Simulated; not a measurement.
# Lattice dynamics of NaI (model cell, started as CsCl type), part 2 of 2

Task: relax NaI (model cell, started as CsCl type), then find its harmonic phonons.

DFT PBEsol, scalar-relativistic, plane waves, PAW.

So far. Step 4 (Tight relaxation): The forces vanish by symmetry and the pressure is 0.000 GPa, within the tolerances set. The cell now holds 31.70 Å³/atom. The relaxed cell has a = 3.987 Å (conventional setting).

The structure was built from a prototype and need not be the compound's stable phase.

### 5. Zone-centre response

The zone centre comes first: it holds the modes that light can see, as far as symmetry allows. The response to a homogeneous field gives the Born charges and the dielectric tensor, and its change with displacement the Raman tensors.

input.yaml

```yaml
crystal:
  lattice:
    - [3.987300671, 0.0, 0.0]
    - [0.0, 3.987300671, 0.0]
    - [0.0, 0.0, 3.987300671]
  atoms:
    - { symbol: Na, position: [0.0, 0.0, 0.0] }
    - { symbol: I, position: [0.5, 0.5, 0.5] }
kpoints:
  mp_grid: { grid: [8, 8, 8] }
hamiltonian:
  xc: pbesol
scf:
  occupations: { method: fixed }
output:
  eigenvalues: true
phonons:
  method: dfpt
  dielectric: true
  rigid_motions: translations
  raman: true
```

Command:

```console
$ dft run input.yaml --threads 4 --pin off --max-ram 7168MiB --backend cpu --events-out ev --progress --plain --runs-dir out
```

Numbers of over 12 decimals in the logs are rounded to 6 here.

What it wrote:

```text
[...]
Crystal: 2 atoms, lattice volume = 63.392 Å³
Basis set: ecut = 420 eV, 1237 PW (Γ), exchange–correlation on 54×54×54 points (8 copies of the dense FFT grid, shifted against one another)
Bands: 17, of which v1, the nominal top of the filled ones, is band 13 counted from 1 (12 counted from 0)
Symmetry: 48 space group operations
k-points: 75 of 512 (irreducible under 8 space group operations, time reversal used)
[...]
SCF iter   1: F=—  HF=-8910.410347 eV  |F-HF|=—  |Δ(HF+E_count)|=         —  Δρ=1.92e-3  dr2=1.25e-3  ethr=1.77e-3  ⟨swp⟩=5.0  Hψ=5618  notcnv=0  defer=135
[...]
SCF iter   9: F=-8910.408548 eV  HF=-8910.408548 eV  |F-HF|=1.82e-12  |Δ(HF+E_count)|=  5.28e-11  Δρ=5.62e-8  dr2=3.94e-12  ethr=1.00e-12  ⟨swp⟩=8.9  Hψ=7230  notcnv=0
SCF 1 converged in 9 iterations: F = -8910.408548 eV  dr2 = 3.94e-12
[...]
DFPT response loops at Γ: preconditioner auto → none (the input reference at scf.mixing.eps_inf says where Resta's filter doesn't serve); β = 0.50; Broyden in place of MSR1
── the response to a field inside a basis, on 10×10×10 k-points: an SCF that follows is theirs, and a resumed run solves both again ──
Bands: 14, of which v1, the nominal top of the filled ones, is band 13 counted from 1 (12 counted from 0)
k-points: 35
[...]
Eigensolver: Dense (35 Hₖ)
SCF iter   1: F=—  HF=-8910.402963 eV  |F-HF|=—  |Δ(HF+E_count)|=         —  Δρ=7.87e-5  dr2=7.08e-7  ethr=1.00e-1
[...]
SCF iter   5: F=-8910.402965 eV  HF=-8910.402965 eV  |F-HF|=1.46e-11  |Δ(HF+E_count)|=  2.24e-10  Δρ=2.85e-7  dr2=4.19e-11  ethr=3.13e-12
SCF 1 converged in 5 iterations: F = -8910.402965 eV  dr2 = 4.19e-11
[...]
WARN: field response: ε∞ stands inside a basis, on 10×10×10 points; the force constants stand on the 8×8×8 k-mesh, whose period is 13.85 times the interband length at k = (0.0000, 0.0000, 0.0000), direct gap 2.974 eV, under 14: take them and everything formed from them as unconverged, and compare with a denser kpoints.mp_grid
SCF converged after 9 iterations
Free energy (F): -8910.408548 eV
[...]
Internal energy: -8910.408548 eV  (E = F + TS)
E sigma→0 (E₀):  -8910.408548 eV
Fermi energy:    4.568359 eV
[...]
--- Band table (eV; the first three rows and the last of 75) ---
  k-point 0: bands = [... 9 lower, -7.4583, 3.8615, 3.8615, 3.8615, 6.8357, 9.9818, 9.9818, 15.9362]
  k-point 1: bands = [... 9 lower, -7.4091, 3.2236, 3.9090, 3.9090, 7.3046, 10.1137, 10.5110, 14.9016]
  k-point 2: bands = [... 9 lower, -7.2844, 2.1575, 4.0292, 4.0292, 8.0361, 10.5010, 11.5186, 13.6604]
  k-point 74: bands = [... 9 lower, -6.4716, 2.3017, 2.3017, 2.3017, 8.5848, 8.5848, 8.5848, 11.2703]
--- Phonons (Γ-DFPT): 2 representative perturbations + reference, on 75 of 512 k-points (Σ response iterations 6) ---
  k mesh reduced under 8 symmetry operations, with k and −k counted as one. Each operation leaves every solved perturbation unchanged. A smaller set is not considered because the run solves the response to a homogeneous field
  ASR residual: 7.005e-6 → 0.000e0 eV/Å²; symmetrization residual: 4.145e-6 eV/Å²
  ASR residual per site (eV/Å²): 1.85e-6 7.00e-6
  Γ frequencies (cm⁻¹): 0.00 0.00 0.00 53.25 53.25 53.25
  ε∞ (high-frequency dielectric tensor):
        3.844517     0.000000     0.000000
        0.000000     3.844517     0.000000
        0.000000     0.000000     3.844517
  ε⁰ (static dielectric tensor: ions relaxed, cell fixed):
       28.544037     0.000000    -0.000000
        0.000000    28.544037    -0.000000
       -0.000000    -0.000000    28.544037
  ε⁰ − ε∞ (ionic part):
       24.699519     0.000000    -0.000000
        0.000000    24.699519    -0.000000
       -0.000000    -0.000000    24.699519
  softest optical mode at Γ: 53.25 cm⁻¹; the repairs (sum rule, projections) moved no ω² at Γ by more than (0.56 cm⁻¹)²
  Born effective charges Z* (e; rows j = field, columns β = displacement):
    site 0:
         1.32525    0.00000   -0.00000
         0.00000    1.32525    0.00000
        -0.00000    0.00000    1.32525
    site 1:
        -1.32525   -0.00000    0.00000
        -0.00000   -1.32525    0.00000
         0.00000    0.00000   -1.32525
  Z* charge neutrality: 4.321e-3 e pre-enforcement
  solved inside a basis spanned on kpoints, on 10×10×10 k-points transformed towards the longest dipole: ε∞ is read to err by 1.3e-2, Z* by 2.1e-2 e (field_mesh: kpoints solves on kpoints); Z* is corrected for what the basis lacks
  Raman tensors (in the event stream and the table raman_tensors.tsv): an entry may err by 7.4e-4 Å², one of the second-order susceptibility by 1.3e-19 pm/V (basis, points and sum rule); their sum over the sites missed zero by 2.965e-21 Å² ahead of its enforcement
  optical modes at Γ without the LO–TO term, one row a degenerate level:
      ω (cm⁻¹)  modes    IR ((D/Å)²/amu)  static Raman (Å⁴/amu)  depolarisation
         53.25      3             6.2453                 0.0000               —
  optical modes at Γ + LO–TO along q̂ = [1.0000, 0.0000, 0.0000]:
      ω (cm⁻¹)  modes    IR ((D/Å)²/amu)  static Raman (Å⁴/amu)  depolarisation
         53.25      2             4.1635                 0.0000               —
        145.10      1             2.0818                 0.0000               —
  optical modes at Γ + LO–TO along q̂ = [0.0000, 1.0000, 0.0000]:
      ω (cm⁻¹)  modes    IR ((D/Å)²/amu)  static Raman (Å⁴/amu)  depolarisation
         53.25      2             4.1635                 0.0000               —
        145.10      1             2.0818                 0.0000               —
  optical modes at Γ + LO–TO along q̂ = [0.0000, 0.0000, 1.0000]:
      ω (cm⁻¹)  modes    IR ((D/Å)²/amu)  static Raman (Å⁴/amu)  depolarisation
         53.25      2             4.1635                 0.0000               —
        145.10      1             2.0818                 0.0000               —
```

Run time: 33 s. Hardware: 4 threads of Intel Xeon Platinum 8375C at 2.90GHz (Ice Lake), shared host; peak memory 0.86 GiB; 2 min of CPU time.

Numbers from this step:

```yaml
sum_rule_residual_before_enforcement: 7.00e-6 eV/Å²
miss_of_the_charge_sum_rule: 0.004321 e
estimated_error_of_the_dielectric_tensor: 0.01278
estimated_error_of_the_born_charges: 0.02069 e
point_group: m-3m
highest_optical_mode_at_the_zone_centre_no_lo_to_term: 53.25 cm⁻¹
lowest_optical_zone_centre_mode: 53.25 cm⁻¹
mean_high_frequency_dielectric_constant: 3.845
largest_born_charge_third_of_the_trace: 1.325 e
mean_static_dielectric_constant: 28.54
top_of_the_zone_centre_spectrum_with_the_field: 145.1 cm⁻¹
```

Without the LO-TO term. Patterns of degenerate modes are one choice out of their space. The modes at Γ (shares of kinetic energy by element, %):

| mode | frequency (cm⁻¹) | symmetry | Na % | I % |
| --- | --- | --- | --- | --- |
| 1 | 0.0 | acoustic | 15 | 85 |
| 2 | 0.0 | acoustic | 15 | 85 |
| 3 | 0.0 | acoustic | 15 | 85 |
| 4 | 53.2 | T1u | 85 | 15 |
| 5 | 53.2 | T1u | 85 | 15 |
| 6 | 53.2 | T1u | 85 | 15 |

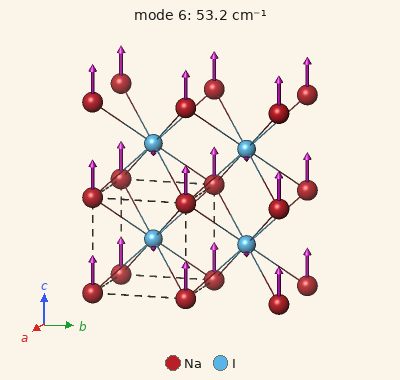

Displacement patterns of mode 6 at Γ; arrows are exaggerated. 1×2×2 cells are drawn. Some periodic images of atoms are drawn too.

Optical modes at the zone centre, without and with the macroscopic field of the longitudinal modes; each column is sorted by frequency, so a row need not hold one and the same mode. Modes with and without the field, by row:

| rank among optical modes | no field (cm⁻¹) | q along (1, 0, 0) (cm⁻¹) |
| --- | --- | --- |
| 1 | 53.2 | 53.2 |
| 2 | 53.2 | 53.2 |
| 3 | 53.2 | 145.1 |

Born charge (rows field, columns displacement) (e), principal values of the symmetric part by kind of site:

| atom | atoms with these values | low | middle | high | mean |
| --- | --- | --- | --- | --- | --- |
| Na1 | 1 | 1.33 | 1.33 | 1.33 | 1.33 |
| I2 | 1 | -1.33 | -1.33 | -1.33 | -1.33 |

In full for I2:

```
-1.33  0.00  0.00
 0.00 -1.33  0.00
 0.00  0.00 -1.33
```

High-frequency dielectric tensor:

```
3.84 0.00 0.00
0.00 3.84 0.00
0.00 0.00 3.84
```

Static dielectric tensor (ions relaxed, fixed cell):

```
28.54  0.00  0.00
 0.00 28.54  0.00
 0.00  0.00 28.54
```

Transverse modes. Infrared lines, with heights relative to the strongest:

| position (cm⁻¹) | label | relative intensity |
| --- | --- | --- |
| 53 | T1u | 100 |

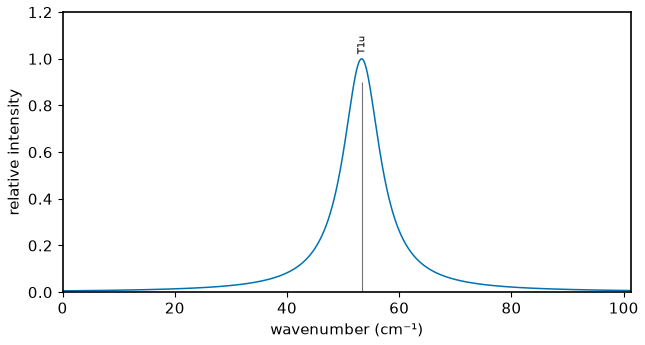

The infrared spectrum, broadened with Lorentzians of width 8 cm⁻¹; bars mark the lines.

Before it was imposed, the acoustic sum rule was missed by 7.0e-6 eV/Å² and the charge sum rule by 0.0043 e. Small misses are needed for a sound result but don't prove that mesh and cutoff are converged. The lowest optical mode is real, 53.2 cm⁻¹.

The log warns of the k mesh: “the force constants stand on the 8×8×8 k-mesh, whose period is 13.85 times the interband length at k = (0.0000, 0.0000, 0.0000), direct gap 2.974 eV, under 14: take them and everything formed from them as unconverged”.

### 6. The dispersion

Stability and thermal properties need the whole zone. Linear response on a 4×4×4 q mesh gives force constants as far as a supercell of that size would, and the tensors from the zone-centre run are typed in so that the long-range dipole term is interpolated apart.

input.yaml, the sections that differ from step 5:

```yaml
phonons:
  method: dfpt
  qmesh: [4, 4, 4]
  temperatures: { t_max: 1000, t_step: 50 }
  qpath:
    path:
      - [[0.0, 0.0, 0.0], [0.0, 0.5, 0.0], [0.5, 0.5, 0.0], [0.0, 0.0, 0.0], [0.5, 0.5, 0.5], [0.0, 0.5, 0.0]]
      - [[0.5, 0.5, 0.5], [0.5, 0.5, 0.0]]
    npoints: 10
  non_analytic_term:
    high_frequency_dielectric_tensor: [[3.8445, 0.0, 0.0], [0.0, 3.8445, 0.0], [0.0, 0.0, 3.8445]]
    born_effective_charges:
      - { species: Na, tensor: [[1.3253, 0.0, 0.0], [0.0, 1.3253, 0.0], [0.0, 0.0, 1.3253]] }
      - { species: I, tensor: [[-1.3253, 0.0, 0.0], [0.0, -1.3253, 0.0], [0.0, 0.0, -1.3253]] }
    source: "zone-centre run at this cell"
# crystal, kpoints, hamiltonian, scf, output: as in step 5
```

What it wrote:

```text
[...]
Crystal: 2 atoms, lattice volume = 63.392 Å³
Basis set: ecut = 420 eV, 1237 PW (Γ), exchange–correlation on 54×54×54 points (8 copies of the dense FFT grid, shifted against one another)
Bands: 17, of which v1, the nominal top of the filled ones, is band 13 counted from 1 (12 counted from 0)
Symmetry: 48 space group operations
k-points: 35 of 512
[...]
SCF iter   1: F=—  HF=-8910.410302 eV  |F-HF|=—  |Δ(HF+E_count)|=         —  Δρ=1.92e-3  dr2=1.27e-3  ethr=1.77e-3  ⟨swp⟩=5.0  Hψ=2629  notcnv=0  defer=61
[...]
SCF iter   9: F=-8910.408548 eV  HF=-8910.408548 eV  |F-HF|=1.82e-12  |Δ(HF+E_count)|=  2.36e-11  Δρ=3.26e-8  dr2=1.20e-12  ethr=1.00e-12  ⟨swp⟩=7.3  Hψ=3600  notcnv=0
SCF 1 converged in 9 iterations: F = -8910.408548 eV  dr2 = 1.20e-12
[...]
NSCF: frozen V_eff on 35 k-points
[...]
DFPT response loops at q = (0, 0, 0) (fractional): preconditioner auto → none (the input reference at scf.mixing.eps_inf says where Resta's filter doesn't serve); β = 0.50; Broyden in place of MSR1
[...]
SCF converged after 9 iterations
Free energy (F): -8910.408548 eV
[...]
Internal energy: -8910.408548 eV  (E = F + TS)
E sigma→0 (E₀):  -8910.408548 eV
Fermi energy:    4.568360 eV
[...]
--- Band table (eV; the first three rows and the last of 35) ---
  k-point 0: bands = [... 9 lower, -7.4583, 3.8615, 3.8615, 3.8615, 6.8357, 9.9818, 9.9818, 15.9362]
  k-point 1: bands = [... 9 lower, -7.4091, 3.2236, 3.9090, 3.9090, 7.3046, 10.1137, 10.5110, 14.9016]
  k-point 2: bands = [... 9 lower, -7.2844, 2.1575, 4.0292, 4.0292, 8.0361, 10.5010, 11.5186, 13.6604]
  k-point 34: bands = [... 9 lower, -6.4716, 2.3017, 2.3017, 2.3017, 8.5848, 8.5848, 8.5848, 11.2703]
--- Phonons (Γ-DFPT): 2 representative perturbations + reference (Σ response iterations 6) ---
  ASR residual: 5.036e-6 → 0.000e0 eV/Å²; symmetrization residual: 4.514e-6 eV/Å²
  ASR residual per site (eV/Å²): 4.77e-6 5.04e-6
  Γ frequencies (cm⁻¹): 0.00 0.00 0.00 53.25 53.25 53.25
--- Phonons (arbitrary-q DFPT): 10 irreducible q on the 4×4×4 mesh ---
  q = [0.0000, 0.0000, 0.0000] (star 1, of the zone-centre solve; hermiticity 4.45e-5, symmetrization 3.70e-10): -0.00 -0.00 0.00 53.25 53.25 53.25
  q = [0.0000, 0.0000, 0.2500] (star 6, 4 solved perturbations in 640 linear systems a pass and spin channel, the states on 200 of 512 k-point pairs; hermiticity 2.16e-6, symmetrization 6.88e-12): -18.69 -18.69 51.85 51.85 64.97 155.79
[...]
q = [0.0000, 0.2500, -0.5000] (star 12, 6 solved perturbations on 200 of 512 k-point pairs; hermiticity 1.59e-6, symmetrization 1.55e-13): -41.40 47.54 55.65 71.44 84.06 120.82
[...]
sum rule: each row above includes the acoustic sum rule's correction from the zone centre's row sums; it moved no ω² by more than (0.24 cm⁻¹)²
  mesh force constants: q→R imaginary residual 2.23e-19; ASR residual 5.036e-6 → 0.000e0 eV/Å²; symmetrization residual 6.661e-16 eV/Å²
  interpolated dispersion: 63 rows × 6 modes
  density of states and harmonic sums: on the 16×16×16 q-mesh, interpolated from the force constants of a 4×4×4 supercell (with the dipole–dipole term of supplied tensors)
  largest difference from the sums on the solved wave vectors: F 5.80e-2 eV, S 6.97e-5 and C_V 1.22e-5 eV/K
  zero-point energy: 0.024086 eV/cell   skipped modes (ω ≤ 0): 111, of them read as no rigid motion or as one in doubt: 108 (6.145e-1 modes/cell left out, lowest -50.51 cm⁻¹)   left out of the sums: 1.03e-1 of the cell's modes: C_V's classical limit lies that fraction below 3 k_B per atom; for a crystal, a wire or a layer, F and S can be off by more, and a phonons.interpolated_qmesh denser along its periods is the remedy for the sampling
```

Wall time 93 s (4 threads); peak memory 1.1 GiB; 5.9 min of CPU time.

This step gave:

```yaml
sum_rule_residual_before_enforcement: 5.04e-6 eV/Å²
lowest_frequency_on_the_path: -50.51 cm⁻¹
highest_frequency_on_the_path_or_at_a_solved_wavevector: 165.8 cm⁻¹
lowest_mode_on_the_q_mesh_acoustic_modes_at_gamma_apart: -50.51 cm⁻¹
```

Frequencies (cm⁻¹) solved at each irreducible wavevector; negative means imaginary. Frequencies by wavevector, by row:

| q in reciprocal lattice units | star | mode 1 | mode 2 | mode 3 | mode 4 | mode 5 | mode 6 |
| --- | --- | --- | --- | --- | --- | --- | --- |
| 0 0 0 | 1 | 0 | 0 | 0 | 53.2 | 53.2 | 53.2 |
| 0 0 0.25 | 6 | -18.7 | -18.7 | 51.9 | 51.9 | 65 | 155.8 |
| 0 0 -0.5 | 3 | -31.8 | -31.8 | 52.6 | 52.6 | 87.5 | 165.8 |
| 0 0.25 0.25 | 12 | -30.6 | 49.3 | 60.1 | 61.9 | 72.7 | 123.5 |
| 0 0.25 -0.5 | 12 | -41.4 | 47.5 | 55.6 | 71.4 | 84.1 | 120.8 |
| 0 -0.5 -0.5 | 3 | -50.5 | 42 | 77.4 | 77.4 | 87.7 | 87.7 |
| 0.25 0.25 0.25 | 8 | 55.8 | 55.8 | 56.3 | 74.3 | 74.3 | 101.5 |
| 0.25 0.25 -0.5 | 12 | 48.2 | 50.2 | 69.5 | 77.7 | 79.5 | 104.1 |
| 0.25 -0.5 -0.5 | 6 | 40.8 | 73.9 | 73.9 | 76.3 | 92.4 | 92.4 |
| -0.5 -0.5 -0.5 | 1 | 68.4 | 68.4 | 68.4 | 98.8 | 98.8 | 98.8 |

Interpolated from a 4×4×4 q mesh, with the LO-TO term (at Γ the limit along the path; where Γ stands inside the path, tables give the limit on arrival). Phonon branches along the path, in cm⁻¹:

| point | branch 1 | branch 2 | branch 3 | branch 4 | branch 5 | branch 6 |
| --- | --- | --- | --- | --- | --- | --- |
| Γ | 0 | 0 | 0 | 53 | 53 | 145 |
| X | -32 | -32 | 53 | 53 | 87 | 166 |
| M | -50 | 42 | 77 | 77 | 88 | 88 |
| Γ | 0 | 0 | 0 | 53 | 53 | 145 |
| R | 68 | 68 | 68 | 99 | 99 | 99 |
| X | -32 | -32 | 53 | 53 | 87 | 166 |
| jump to R | 68 | 68 | 68 | 99 | 99 | 99 |
| M | -50 | 42 | 77 | 77 | 88 | 88 |

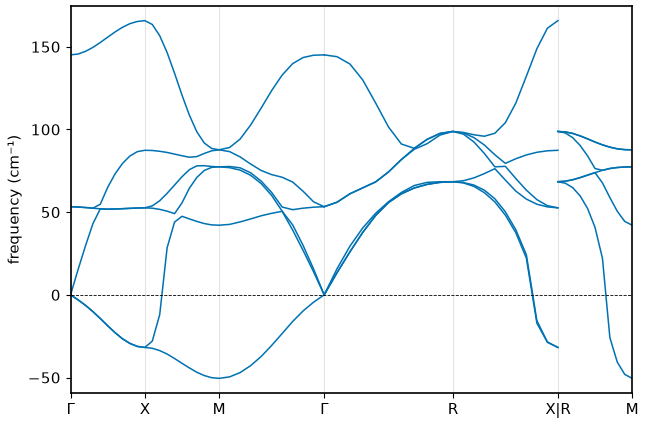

Phonon branches along the path.

The phonon density of states has structure finer than the step of the table below, so its rows give means over 10 cm⁻¹, whole bins alone (the curve runs from -51 to 167 cm⁻¹). Peaks (cm⁻¹: height): 53.0: 0.116, 77.0: 0.130, 83.0: 0.0817, 95.0: 0.0551.

Tetrahedra on a 16×16×16 mesh, mean over bins of 2 cm-1. Interpolated from a 4×4×4 q mesh. Phonon density of states against wavenumber; means over each step:

| wavenumber (cm⁻¹) | phonon density of states (1/cm⁻¹/cell) |
| --- | --- |
| -40 | 0.0113 |
| -30 | 0.0184 |
| -20 | 0.0135 |
| -10 | 0.0102 |
| 0 | 0.00968 |
| 10 | 0.00957 |
| 20 | 0.0120 |
| 30 | 0.0163 |
| 40 | 0.0232 |
| 50 | 0.0737 |
| 60 | 0.0846 |
| 70 | 0.103 |
| 80 | 0.0856 |
| 90 | 0.0403 |
| 100 | 0.0248 |
| 110 | 0.0136 |
| 120 | 0.0121 |
| 130 | 0.0117 |
| 140 | 0.0125 |
| 150 | 0.00828 |
| 160 | 0.00312 |

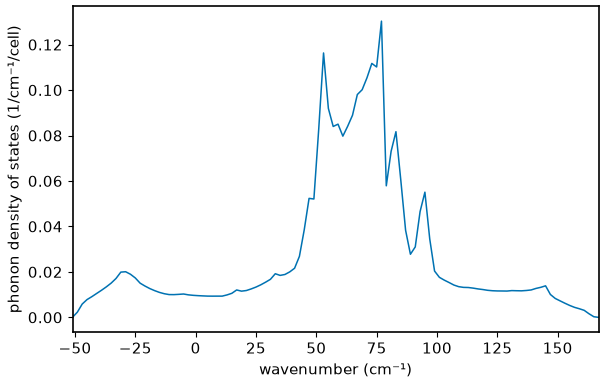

Phonon density of states, plotted against wavenumber.

The partial phonon density of states has structure finer than the step of the table below, so its rows give means over 20 cm⁻¹, whole bins alone (the curve runs from -60.1 to 181 cm⁻¹). Peaks (cm⁻¹: height): I -25.3: 0.0225, 76.1: 0.0751; Na 53.4: 0.0672, 67.0: 0.0587, 92.8: 0.0447.

Phonopy on the run's constants, 15x15x15 mesh, Gaussian sigma 2.0 cm-1. Interpolated from a 4×4×4 q mesh. The partial phonon density of states by wavenumber; means over each step; values in 1/cm⁻¹/cell:

| wavenumber (cm⁻¹) | I | Na |
| --- | --- | --- |
| -40 | 0.0122 | 2.3e-5 |
| -20 | 0.0161 | 2.6e-4 |
| 0 | 0.00378 | 1.9e-4 |
| 20 | 0.0131 | 4.8e-4 |
| 40 | 0.0209 | 0.0100 |
| 60 | 0.0371 | 0.0527 |
| 80 | 0.0443 | 0.0352 |
| 100 | 7.4e-4 | 0.0252 |
| 120 | 6.6e-4 | 0.0117 |
| 140 | 7.0e-4 | 0.0109 |
| 160 | 9.1e-5 | 0.00334 |

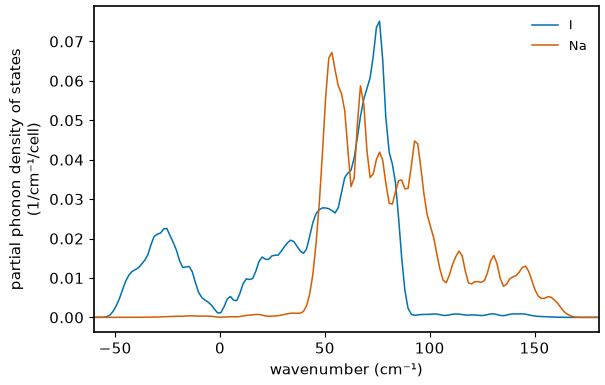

Partial phonon density of states, plotted against wavenumber.

Second derivatives of the energy by pair, one row for each kind of neighbour of each atom listed. Each entry sums the pair over the periodic images of the supercell that the q mesh stands for, and in a polar crystal it holds the long-range dipole part too. Force constants by pair, by row:

| atom | neighbour | distance (Å) | third of the trace (eV/Å²) | along the pair's line (eV/Å²) |
| --- | --- | --- | --- | --- |
| Na1 | itself | 0 | 0.6333 | – |
| Na1 | I | 3.453 | -0.063 | -0.0184 |
| Na1 | Na | 3.987 | 0.007 | -0.196 |
| Na1 | Na | 5.639 | 4.00e-4 | -0.0721 |
| Na1 | I | 6.612 | 0.0041 | 0.0491 |
| Na1 | Na | 6.906 | -0.031 | -0.0857 |
| I2 | itself | 0 | 1.409 | – |
| I2 | Na | 3.453 | -0.063 | -0.0184 |
| I2 | I | 3.987 | -0.1496 | -0.8383 |
| I2 | I | 5.639 | 0.0034 | -0.0394 |
| I2 | Na | 6.612 | 0.0041 | 0.0491 |
| I2 | I | 6.906 | -0.0016 | -0.0208 |

Symmetry leaves 10 wavevectors to solve. The lowest mode among them, the acoustic zeros apart, lies at q = (0, -0.5, -0.5) and is imaginary, 50.5i cm⁻¹, so the energy falls along it.

### 7. What came out

| Item | Value |
| --- | --- |
| space group after relaxation (within 0.01 Å) | Pm-3m |
| volume per atom | 31.7 Å³ |
| gap on the k-mesh | 2.27 eV |
| highest optical mode at the zone centre (no LO-TO term) | 53.2 cm⁻¹ |
| top of the zone-centre spectrum with the field | 145 cm⁻¹ |
| lowest optical zone-centre mode | 53.2 cm⁻¹ |
| mean high-frequency dielectric constant | 3.84 |
| mean static dielectric constant | 28.5 |
| largest Born charge (third of the trace) | 1.33 e |
| lowest mode on the q mesh (acoustic modes at Γ apart) | -50.5 cm⁻¹ |
| highest frequency on the path or at a solved wavevector | 166 cm⁻¹ |
| imaginary modes on the 4×4×4 q mesh | yes |

What this shows: Modes are clearly imaginary (beyond 10i cm⁻¹) at 5 of the 10 irreducible wavevectors, most at q = (0, -0.5, -0.5) (50.5i cm⁻¹), so this structure is not a minimum of the energy. Without the field, the optical modes at Γ form one degenerate level at 53 cm⁻¹. The highest mode in this list at Γ, 53.2 cm⁻¹, is mostly motion of Na (85 % of the kinetic energy). With the macroscopic field of the longitudinal modes the top of the zone-centre spectrum lies at 145 cm⁻¹, against 53 cm⁻¹ without it. Lattice motion raises the mean dielectric constant from 3.845 to 28.54. The strongest infrared line is at 53 cm⁻¹. No mode is Raman active to first order. With the field response the log warns that the k mesh is coarse for the force constants too, so the frequencies may not be converged. Spin-orbit coupling is left out, which can matter for the heavy elements here. The starting cell was built on a prototype and not taken from a measurement, so the phase need not exist. These are harmonic frequencies at zero temperature: anharmonic shifts, linewidths and thermal expansion are left out.

[Logs are printed without paths, hosts, clocks, repeated set-up lines and the standing remarks that a program may print on its own settings, such as how far it seeks lower states.]

[Hosts, paths, dates, database ids (printed as entryN), source tags and the programs' standing remarks are cut or masked in the printed files.]
